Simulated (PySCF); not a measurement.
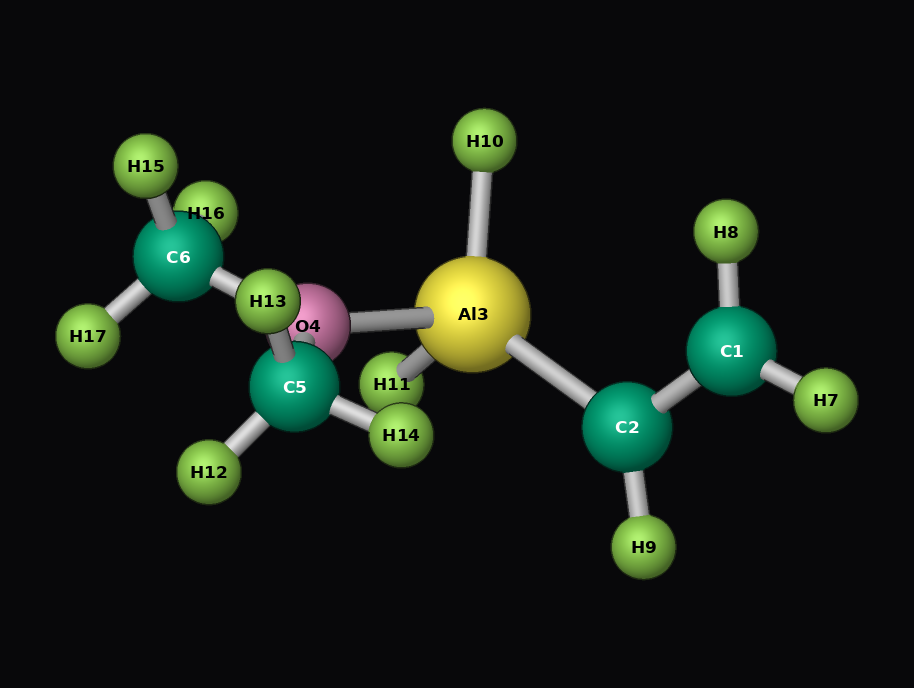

The computed structure is the end point of a GFN2-xTB optimisation. No frequency run is at hand to confirm it as a minimum. Level of theory: GIAO PBE0/pcSseg-1 NMR shielding, non-relativistic, gas phase (PySCF 2.14.0). Principal shieldings σ11 ≤ σ22 ≤ σ33, span Ω = σ33 − σ11, skew κ = 3(σiso − σ22)/Ω.

Give the shielding tensors of the O atoms.

```
atom    σ11    σ22    σ33   σiso     Ω      κ
  O4  305.7  344.5  378.8  343.0  73.1  −0.06
```

Shieldings and span in ppm.

The geometry is semi-empirical. Around Al such bond lengths and angles can be off by a tenth of an ångström or more and by several degrees, and values that hang on the shape move with them.

The PBE0/pcSseg-1 NMR shielding run behind this (17 atoms in its input) took 20 s of wall time on one thread of Arm Neoverse V2, with a peak memory of 0.75 GiB. The host was shared with other jobs.
